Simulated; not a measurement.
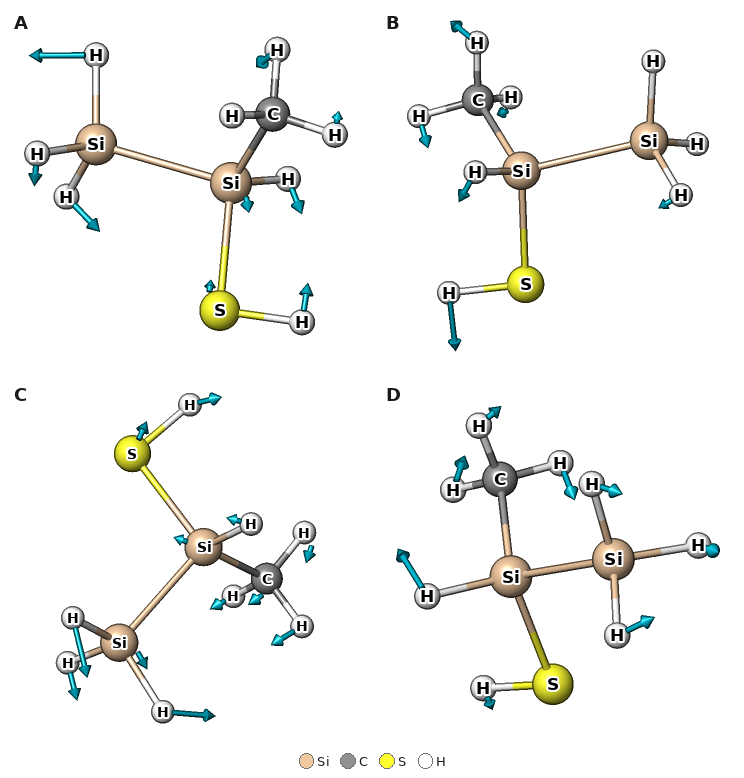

4 normal modes of one molecule or complex, as arrows. Harmonic vibrations computed with RKS PBE0-D4/def2-TZVP at a stationary point of the same level.

Match the panels to the wavenumbers 111 cm⁻¹, 519 cm⁻¹, 740 cm⁻¹, 905 cm⁻¹.

Answer. A: 519 cm⁻¹
B: 740 cm⁻¹, angle bending
C: 111 cm⁻¹
D: 905 cm⁻¹, angle bending

The PBE0-D4/def2-TZVP vibrational analysis behind this (12 atoms in its input) took 2.3 min of wall time on 4 threads of Arm Neoverse V2. The host was shared, and the program was a development build.
